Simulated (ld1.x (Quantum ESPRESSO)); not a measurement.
**Cl: generating and testing an ultrasoft potential**

Do these settings give a usable potential? It is generated, then checked for transferability, scattering, ghosts and hardness.

The numbers are computed with ld1.x (Quantum ESPRESSO) 7.5 (PBEsol, scalar-relativistic, spin-unpolarised reference atom).

## 1. Settings

The settings as typed:

* element: chlorine (Cl, Z = 17)
* type: ultrasoft
* frozen core: [Ne]
* valence charge: 7
* reference configuration: 3s2 3p4.75 (charge +0.25)
* partial waves: 3s (bound): rcut 1.25, rcutus 1.50 bohr; 3s channel at -0.65 Ry: rcut 1.25, rcutus 1.50 bohr; 3p (bound): rcut 0.75, rcutus 1.05 bohr; 3p channel at 0.25 Ry: rcut 0.75, rcutus 1.05 bohr; 3d channel at 0.5 Ry: rc 1.10 bohr
* local potential: the d channel
* core correction: Bessel-smoothed model core inside 0.95 bohr
* augmentation charge: PSQ, inside the norm-conserving radii

An earlier all-electron run gives the scale for the radii.

All-electron outer shells of the reference configuration (PBEsol, scalar-relativistic, ld1.x):

```tsv
shell	level (eV)	outermost node (bohr)	outermost maximum (bohr)
2s	-255.16	0.12	0.36
2p	-194.40	–	0.30
3s	-23.31	0.56	1.27
3p	-11.11	0.53	1.43
```

## 2. Generation

Cl.in

```
 &input
   title='Cl', zed=17., rel=1, dft='PBESOL', iswitch=3,
   config='[Ne] 3s2 3p4.75 3d-2',
   nld=3, rlderiv=1.65, eminld=-4.0, emaxld=5.0, deld=0.02
 /
 &inputp
   pseudotype=3, tm=.true., lloc=2,
   nlcc=.true., new_core_ps=.true., rcore=0.95,
   which_augfun='PSQ', rmatch_augfun_nc=.true.,
   file_pseudopw='Cl.UPF', file_wfcaegen='ae.wfc', file_wfcncgen='nc.wfc', file_beta='beta', file_chi='chi', file_wfcusgen='us.wfc'
 /
5
3S  1  0   2.00   0.00  1.25  1.50  0.0
3S  1  0   0.00  -0.65  1.25  1.50  0.0
3P  2  1   4.75   0.00  0.75  1.05  0.0
3P  2  1   0.00   0.25  0.75  1.05  0.0
3D  3  2  -2.00   0.50  1.10  1.10  0.0
 &test
   configts(1)='3s2 3p4.75'
 /
```

Launch:

```
$ ld1.x < Cl.in > Cl.out
```

Output in Cl.out (without the banner and most projector matrices):

```text
     Program LD1 v.7.5
     --------------------------- All-electron run ----------------------------

     Cl
     scalar relativistic calculation

     atomic number is 17.00
     dft =PBESOL   lsd =0 sic =0 latt =0  beta=0.20 tr2=1.0E-14
     Exchange-correlation= PBESOL
                           (   1   4  10   8   0   0   0)
     mesh =1157 r(mesh) = 101.16842 a.u. xmin = -7.00 dx = 0.01250
     1 Ry =  13.60569312 eV, c = 137.03599908

     n l     nl                  e(Ry)          e(Ha)          e(eV)
     1 0     1S 1( 2.00)      -202.1094      -101.0547     -2749.8386
     2 0     2S 1( 2.00)       -18.7540        -9.3770      -255.1613
     2 1     2P 1( 6.00)       -14.2878        -7.1439      -194.3957
     3 0     3S 1( 2.00)        -1.7132        -0.8566       -23.3095
     3 1     3P 1( 4.75)        -0.8167        -0.4083       -11.1114

     final scf error:  8.4E-15 reached in  19 iterations

     Etot =    -921.301925 Ry,    -460.650963 Ha,  -12534.951271 eV

     Ekin =     925.292795 Ry,     462.646398 Ha,   12589.249821 eV
     Encl =   -2195.263115 Ry,   -1097.631558 Ha,  -29868.076267 eV
     Eh   =     403.219687 Ry,     201.609843 Ha,    5486.083320 eV
     Exc  =     -54.551292 Ry,     -27.275646 Ha,    -742.208144 eV

     normalization and overlap integrals

     s(1S/1S) =  1.000000  <r> =   0.0911  <r2> =    0.0112  r(max) =   0.0596
     s(2S/2S) =  1.000000  <r> =   0.4448  <r2> =    0.2351  r(max) =   0.3603
     s(2P/2P) =  1.000000  <r> =   0.4072  <r2> =    0.2067  r(max) =   0.3025
     s(3S/3S) =  1.000000  <r> =   1.5257  <r2> =    2.7057  r(max) =   1.2735
     s(3P/3P) =  1.000000  <r> =   1.8041  <r2> =    3.8993  r(max) =   1.4252

     ------------------------ End of All-electron run ------------------------

     --------------------- Generating US pseudopotential ---------------------

      Generating local pot.: lloc=2, matching radius rcloc =   1.1000

      Computing core charge for nlcc:

       r > 0.96 : true rho core
      Core charge pseudized with two Bessel functions
      Integrated core pseudo-charge :   3.09
      Wfc-us  3S rcutus= 1.517  Estimated cut-off energy=    20.40 Ry
      Wfc-us  3S rcutus= 1.517  Estimated cut-off energy=    22.78 Ry
      Wfc-us  3P rcutus= 1.043  Estimated cut-off energy=    64.79 Ry
      Wfc-us  3P rcutus= 1.043  Estimated cut-off energy=    66.10 Ry

     Q pseudized with Bessel functions
     Expected ecutrho=     448.5979 due to l1=  1   l2=  1

     ------------------- End of pseudopotential generation -------------------

     [... the all-electron block is printed once more ...]


     Computing logarithmic derivative in   1.64552
     Computing logarithmic derivative in   1.64552
     Computing the partial wave expansion
     R is outside the sphere for l=    0 j= 0.00
     R is outside the sphere for l=    0 j= 0.00
     R is outside the sphere for l=    1 j= 0.00
     R is outside the sphere for l=    1 j= 0.00
       no projector for channel:   2

     ---------------------- Testing the pseudopotential ----------------------

     Cl
     scalar relativistic calculation

     atomic number is 17.00   valence charge is  7.00
     dft =PBESOL   lsd =0 sic =0 latt =0  beta=0.20 tr2=1.0E-14
     mesh =1157 r(mesh) = 101.16842 xmin = -7.00 dx = 0.01250

     n l     nl             e AE (Ry)        e PS (Ry)    De AE-PS (Ry)
     1 0     3S   1( 2.00)       -1.71322       -1.71322        0.00001
     2 1     3P   1( 4.75)       -0.81667       -0.81666       -0.00001

     eps = 5.1E-17  iter =  4

     Etot =    -921.301925 Ry,    -460.650963 Ha,  -12534.951271 eV
     Etotps =   -35.538855 Ry,     -17.769428 Ha,    -483.530759 eV

     Ekin =      10.743062 Ry,       5.371531 Ha,     146.166808 eV
     Encl =     -68.286409 Ry,     -34.143204 Ha,    -929.083921 eV
     Ehrt =      23.996470 Ry,      11.998235 Ha,     326.488607 eV
     Ecxc =     -11.805706 Ry,      -5.902853 Ha,    -160.624818 eV
     (Ecc =      -5.730605 Ry,      -2.865303 Ha,     -77.968854 eV)
     Epseu=       9.813727 Ry,       4.906864 Ha,     133.522564 eV

     ---------------------- End of pseudopotential test ----------------------
```

Run time: 0.92 s. Hardware: 1 thread of Neoverse-V2, shared host. (Generation and the later configuration tests together.)

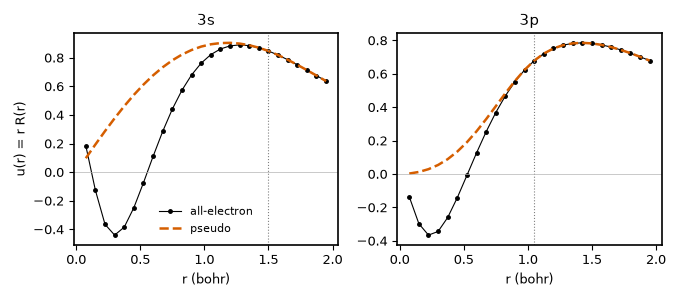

Bound waves of the atom and their pseudo partners (3s, 3p), with the matching radii dotted. The curves join 26 sampled radii.

## 3. Transferability test

Cl.test.in

```
 &input
   title='Cl', zed=17., rel=1, dft='PBESOL', iswitch=2,
   config='[Ne] 3s2 3p4.75 3d-2'
 /
 &test
   file_pseudo='Cl.UPF', nconf=8,
   configts(1)='3s2 3p4.75',
   configts(2)='3s2 3p5',
   configts(3)='3s2 3p4',
   configts(4)='3s2 3p3',
   configts(5)='3s2 3p1',
   configts(6)='3s2 3p4.5',
   configts(7)='3s2 3p2',
   configts(8)='3s2 3p5.3'
 /
```

Launch:

```
$ ld1.x < Cl.test.in > Cl.test.out
```

Cl.test.out, the pseudopotential blocks:

```text
     ---------------------- Testing the pseudopotential ----------------------

     Cl
     scalar relativistic calculation

     atomic number is 17.00   valence charge is  7.00
     dft =PBESOL   lsd =0 sic =0 latt =0  beta=0.20 tr2=1.0E-14
     mesh =1157 r(mesh) = 101.16842 xmin = -7.00 dx = 0.01250

     n l     nl             e AE (Ry)        e PS (Ry)    De AE-PS (Ry)
     1 0     3S   1( 2.00)       -1.71322       -1.71322        0.00001
     2 1     3P   1( 4.75)       -0.81667       -0.81666       -0.00001

     eps = 8.3E-17  iter =  4

     Etot =    -921.301925 Ry,    -460.650963 Ha,  -12534.951271 eV
     Etotps =   -35.538855 Ry,     -17.769428 Ha,    -483.530759 eV

     Ekin =      10.743062 Ry,       5.371531 Ha,     146.166808 eV
     Encl =     -68.286409 Ry,     -34.143204 Ha,    -929.083920 eV
     Ehrt =      23.996470 Ry,      11.998235 Ha,     326.488607 eV
     Ecxc =     -11.805706 Ry,      -5.902853 Ha,    -160.624818 eV
     (Ecc =      -5.730605 Ry,      -2.865303 Ha,     -77.968854 eV)
     Epseu=       9.813727 Ry,       4.906864 Ha,     133.522564 eV

     ---------------------- End of pseudopotential test ----------------------

     ---------------------- Testing the pseudopotential ----------------------

     Cl
     [...]
     n l     nl             e AE (Ry)        e PS (Ry)    De AE-PS (Ry)
     1 0     3S   1( 2.00)       -1.51541       -1.51548        0.00007
     2 1     3P   1( 5.00)       -0.62925       -0.62923       -0.00003

     eps = 3.8E-16  iter =  6

     Etot =    -921.482478 Ry,    -460.741239 Ha,  -12537.407812 eV
     Etotps =   -35.719420 Ry,     -17.859710 Ha,    -485.987470 eV
     dEtot_ae =      -0.180552 Ry
     dEtot_ps =      -0.180565 Ry,   Delta E=       0.000012 Ry

     [...]
     ---------------------- End of pseudopotential test ----------------------

     ---------------------- Testing the pseudopotential ----------------------

     Cl
     [...]
     n l     nl             e AE (Ry)        e PS (Ry)    De AE-PS (Ry)
     1 0     3S   1( 2.00)       -2.35258       -2.35233       -0.00025
     2 1     3P   1( 4.00)       -1.42444       -1.42458        0.00015

     eps = 8.5E-15  iter =  9

     Etot =    -920.465589 Ry,    -460.232794 Ha,  -12523.572332 eV
     Etotps =   -34.702405 Ry,     -17.351203 Ha,    -472.150275 eV
     dEtot_ae =       0.836337 Ry
     dEtot_ps =       0.836450 Ry,   Delta E=      -0.000114 Ry

     [...]
     ---------------------- End of pseudopotential test ----------------------

     ---------------------- Testing the pseudopotential ----------------------

     Cl
     [...]
     n l     nl             e AE (Ry)        e PS (Ry)    De AE-PS (Ry)
     1 0     3S   1( 2.00)       -3.29449       -3.29376       -0.00073
     2 1     3P   1( 3.00)       -2.32496       -2.32562        0.00066

     eps = 3.4E-15  iter = 13

     Etot =    -918.598883 Ry,    -459.299442 Ha,  -12498.174506 eV
     Etotps =   -32.835179 Ry,     -16.417589 Ha,    -446.745364 eV
     dEtot_ae =       2.703042 Ry
     dEtot_ps =       2.703677 Ry,   Delta E=      -0.000634 Ry

     [...]
     ---------------------- End of pseudopotential test ----------------------

     ---------------------- Testing the pseudopotential ----------------------

     Cl
     [...]
     n l     nl             e AE (Ry)        e PS (Ry)    De AE-PS (Ry)
     1 0     3S   1( 2.00)       -5.41617       -5.41349       -0.00268
     2 1     3P   1( 1.00)       -4.37186       -4.37381        0.00195

     eps = 5.1E-15  iter = 10

     Etot =    -911.951001 Ry,    -455.975501 Ha,  -12407.725466 eV
     Etotps =   -26.183994 Ry,     -13.091997 Ha,    -356.251385 eV
     dEtot_ae =       9.350924 Ry
     dEtot_ps =       9.354861 Ry,   Delta E=      -0.003937 Ry

     [...]
     ---------------------- End of pseudopotential test ----------------------

     ---------------------- Testing the pseudopotential ----------------------

     Cl
     [...]
     n l     nl             e AE (Ry)        e PS (Ry)    De AE-PS (Ry)
     1 0     3S   1( 2.00)       -1.91910       -1.91903       -0.00007
     2 1     3P   1( 4.50)       -1.01205       -1.01207        0.00003

     eps = 1.1E-15  iter =  6

     Etot =    -921.073510 Ry,    -460.536755 Ha,  -12531.843527 eV
     Etotps =   -35.310420 Ry,     -17.655210 Ha,    -480.422744 eV
     dEtot_ae =       0.228415 Ry
     dEtot_ps =       0.228435 Ry,   Delta E=      -0.000020 Ry

     [...]
     ---------------------- End of pseudopotential test ----------------------

     ---------------------- Testing the pseudopotential ----------------------

     Cl
     [...]
     n l     nl             e AE (Ry)        e PS (Ry)    De AE-PS (Ry)
     1 0     3S   1( 2.00)       -4.32060       -4.31916       -0.00144
     2 1     3P   1( 2.00)       -3.31202       -3.31348        0.00146

     eps = 4.4E-15  iter = 13

     Etot =    -915.787193 Ry,    -457.893597 Ha,  -12459.919519 eV
     Etotps =   -30.022237 Ry,     -15.011119 Ha,    -408.473348 eV
     dEtot_ae =       5.514732 Ry
     dEtot_ps =       5.516618 Ry,   Delta E=      -0.001886 Ry

     [...]
     ---------------------- End of pseudopotential test ----------------------

     ---------------------- Testing the pseudopotential ----------------------

     Cl
     [...]
     n l     nl             e AE (Ry)        e PS (Ry)    De AE-PS (Ry)
     1 0     3S   1( 2.00)       -1.28992       -1.29006        0.00014
     2 1     3P   1( 5.30)       -0.41595       -0.41591       -0.00003

     eps = 7.5E-15  iter =  6

     Etot =    -921.638910 Ry,    -460.819455 Ha,  -12539.536175 eV
     Etotps =   -35.875858 Ry,     -17.937929 Ha,    -488.115916 eV
     dEtot_ae =      -0.336984 Ry
     dEtot_ps =      -0.337003 Ry,   Delta E=       0.000019 Ry

     [...]
     ---------------------- End of pseudopotential test ----------------------
```

The tests as a table, with energies relative to 3s2 3p4.75.

```tsv
valence configuration	charge	ΔE all-electron (eV)	error AE − PS (meV)
3s2 3p5	0	-2.457	+0.2
3s2 3p4	+1	11.379	-1.6
3s2 3p3	+2	36.777	-8.6
3s2 3p1	+4	127.226	-54
3s2 3p4.5	+0.5	3.108	-0.3
3s2 3p2	+3	75.032	-26
3s2 3p5.3	-0.3	-4.585	+0.3
```

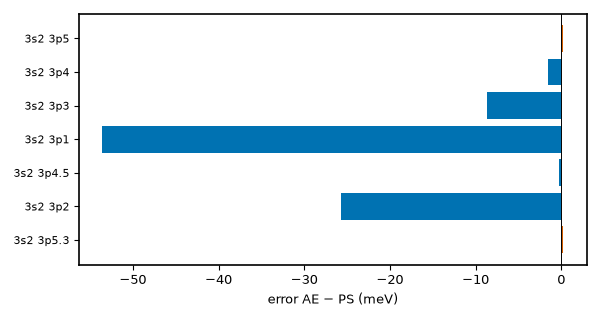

Error of the potential in each test configuration.

## 4. Scattering by logarithmic derivatives

Taken from the files of the generation run. The phase is arctan(r·u′/u) with u = r·R, unwrapped, with energies in Ry. A pole is an energy at which the radial function vanishes at the test radius. The pseudo phase is shifted by a multiple of π to meet the all-electron one at the reference energy. Levels narrower than the energy grid can be missing from the poles. The last column is the largest difference on the grid between −1 and +1 Ry.

| channel | radius (bohr) | reference (Ry) | poles AE | poles PS | window around the reference with phases within 0.05 rad (Ry) | largest difference near zero (rad) |
| --- | --- | --- | --- | --- | --- | --- |
| s | 1.65 | -1.71 | 1.57 | 1.52, 2.04 | below 1.9 | 0.000 |
| p | 1.65 | -0.82 | 2.87 | 2.87 | the whole range | 0.000 |
| d | 1.65 | 0.50 | 4.02 | 4.04 | the whole range | 0.000 |

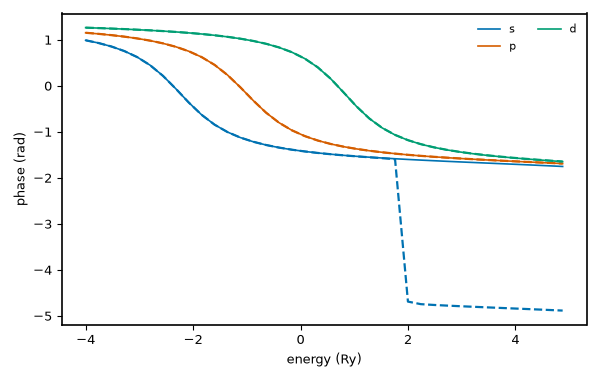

All-electron (solid) and pseudo (dashed) phases against energy.

## 5. Cutoff and ghost test in a Bessel basis

A separate test, outside the generator: the pseudo-atom's Hamiltonian at the reference potential is diagonalised in spherical Bessel functions j_l(qr) that vanish at 20 bohr, with q² up to the cutoff.

All-electron valence levels (Ry): 3s -1.7132, 3p -0.8167. The lowest levels of each channel (Ry) by cutoff; the last column sums, over occupied levels, occupation times the distance from the level at 400 Ry. A positive value at high cutoff is not a bound level.

| cutoff (Ry) | s #1 | p #1 | p #2 | d #1 | f #1 | Σ f·Δε (mRy) |
| --- | --- | --- | --- | --- | --- | --- |
| 8 | -1.7122 | -0.7625 | -0.0184 | 0.0295 | 0.0810 | 259.9 |
| 12 | -1.7130 | -0.8132 | -0.0204 | 0.0292 | 0.0810 | 17.4 |
| 21 | -1.7130 | -0.8210 | -0.0208 | 0.0287 | 0.0810 | 20.6 |
| 30 | -1.7131 | -0.8211 | -0.0208 | 0.0285 | 0.0810 | 21.0 |
| 45 | -1.7132 | -1.3144 | -0.8067 | 0.0283 | 0.0810 | 47.5 |
| 50 | -1.7132 | -3.0558 | -0.8158 | 0.0282 | 0.0810 | 4.7 |
| 55 | -1.7132 | -4.4043 | -0.8164 | 0.0281 | 0.0810 | 1.6 |
| 80 | -1.7132 | -7.2911 | -0.8166 | 0.0280 | 0.0810 | 0.8 |
| 100 | -1.7132 | -7.6532 | -0.8167 | 0.0280 | 0.0810 | 0.2 |
| 400 | -1.7132 | -7.7053 | -0.8167 | 0.0280 | 0.0810 | 0.0 |

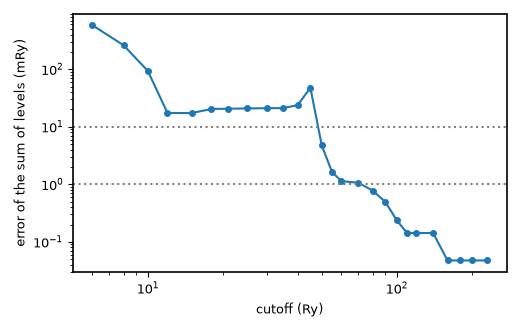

Occupation-weighted error of the valence levels against the cutoff; the dotted lines mark 10 and 1 mRy.

The sum stays within 10 mRy from 50 Ry and within 1 mRy from 80 Ry. The sum leaves out empty levels, which can need more. Ghost test: ghost state, bound below the all-electron valence or empty levels of the same l: p at -104.8 eV.

## 6. Outcome

```
                                                quantity                 value
               cutoffs for 10 and 1 mRy, occupied levels       50 Ry and 80 Ry
                                            bound ghosts       p at -104.84 eV
                            largest test error (AE − PS)  -54 meV, for 3s2 3p1
largest phase difference near zero energy, channels read             0.000 rad
         lowest eigenvalue of the overlap (Bessel basis)             0.279 (s)
               density cutoff estimated by the generator                449 Ry
```

A bound ghost (p) makes it unfit for use: electrons can fall into a state that the atom doesn't have. The worst unpolarised test, 3s2 3p1, is off by 54 meV on 127.2 eV; by total energies transferability rates as fair. That test lies far up in energy; among those under 40 eV, nearer to bonding, the largest error is 8.6 meV. By its cutoff, 50 Ry for the looser tolerance, it is of middling hardness. The slowest occupied level is 3p: taken alone it needs 50 Ry to come within 1 mRy, against 10 Ry for 3s. Near zero energy the phases of the channels with partial waves agree within 0.001 rad. All of this concerns the isolated atom, not yet a solid.
